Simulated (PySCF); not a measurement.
**Eu⁺: atomic calculation**

System: Eu⁺, configuration 1s2 2s2 2p6 3s2 3p6 3d10 4s2 4p6 4d10 4f7 5s2 5p6 6s1, multiplicity 9.
Method: unrestricted TPSS, x2c-TZVPPall, spin-free X2C-1e, Gaussian nucleus (PySCF).

**Input file**
```python
from pyscf import gto, scf, dft, mp, cc
import basis_set_exchange as bse
mol = gto.M(atom="Eu 0 0 0", charge=1, spin=8, symmetry="D2h",
            basis=gto.basis.parse(bse.get_basis("x2c-TZVPPall", elements=["Eu"], fmt="nwchem")),
            nucmod="G")
mf = dft.UKS(mol, xc="TPSS").sfx2c1e()
mf.irrep_nelec = {'Ag': (10, 9), 'B1g': (2, 2), 'B2g': (2, 2), 'B3g': (2, 2), 'Au': (1, 0), 'B1u': (6, 4), 'B2u': (6, 4), 'B3u': (6, 4)}
mf.kernel()
```

The script is an equivalent of what the driver set up; the driver started from orbitals of its own, so the log can be shorter than this script's would be, and it computed the properties (radii, ⟨L²⟩, response) afterwards. It held the occupations shell by shell, which the script's counts by irreducible representation don't always enforce.

Hardware: 1 CPU thread, shared host.

**The program's output (extracts)**
```
damping factor = 0
level_shift factor = 0
DIIS = <class 'pyscf.scf.diis.CDIIS'>
diis_start_cycle = 1
diis_space = 10
diis_damp = 0
SCF conv_tol = 1e-09
SCF conv_tol_grad = None
number electrons alpha = 35  beta = 27
XC functionals = TPSS
    J. Tao, J. P. Perdew, V. N. Staroverov, and G. E. Scuseria.,  Phys. Rev. Lett. 91, 146401 (2003)
    J. P. Perdew, J. Tao, V. N. Staroverov, and G. E. Scuseria.,  J. Chem. Phys. 120, 6898 (2004)
    J. Tao, J. P. Perdew, V. N. Staroverov, and G. E. Scuseria.,  Phys. Rev. Lett. 91, 146401 (2003)
    J. P. Perdew, J. Tao, V. N. Staroverov, and G. E. Scuseria.,  J. Chem. Phys. 120, 6898 (2004)
cycle= 1 E= -10843.0075494752  delta_E= -0.0178  |g|= 0.425  |ddm|= 0.511
cycle= 2 E= -10842.9552553091  delta_E= 0.0523  |g|= 0.805  |ddm|= 0.591
cycle= 3 E= -10843.0294889282  delta_E= -0.0742  |g|= 0.0191  |ddm|= 0.373
cycle= 4 E= -10843.0295523827  delta_E= -6.35e-05  |g|= 0.00335  |ddm|= 0.0175
cycle= 5 E= -10843.0295542178  delta_E= -1.84e-06  |g|= 7.47e-05  |ddm|= 0.00315
cycle= 6 E= -10843.0295542198  delta_E= -2.03e-09  |g|= 1.76e-05  |ddm|= 0.000159
cycle= 7 E= -10843.0295542199  delta_E= -7.82e-11  |g|= 3.31e-07  |ddm|= 2.66e-05
converged SCF energy = -10843.0295542199  <S^2> = 20.003634  2S+1 = 9.0008076
```

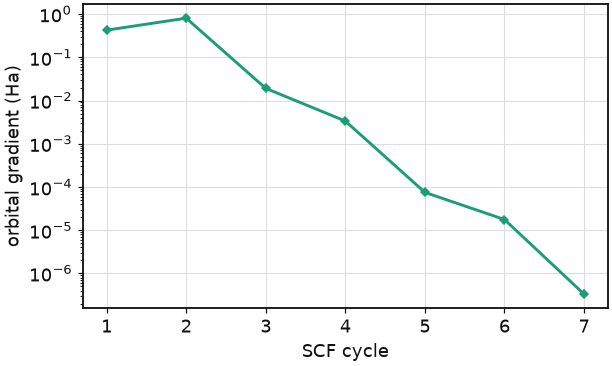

Convergence: orbital gradient against the SCF cycle. The residual falls almost steadily, with no more than small rises or pauses. It goes from 0.42 to 3.3×10⁻⁷ in 7 steps.

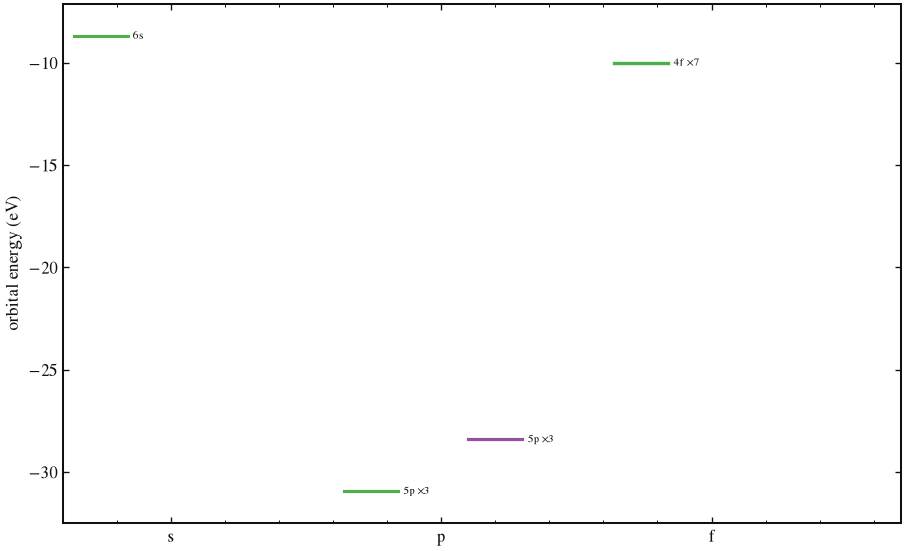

Orbital energies of the mean field, from the top down to −30.9 eV, by angular momentum, α spin at the left of each column and β at the right; ×n counts the orbitals under one label. The highest filled orbital is 6s α at −8.70 eV, the lowest empty one d α at −7.38 eV.

**Summary**

```tsv
quantity	value
outcome	converged
total energy	−10843.0296 hartree
⟨S²⟩	20.004
SCF iterations	7
CPU time	13 s (integrals apart)
```
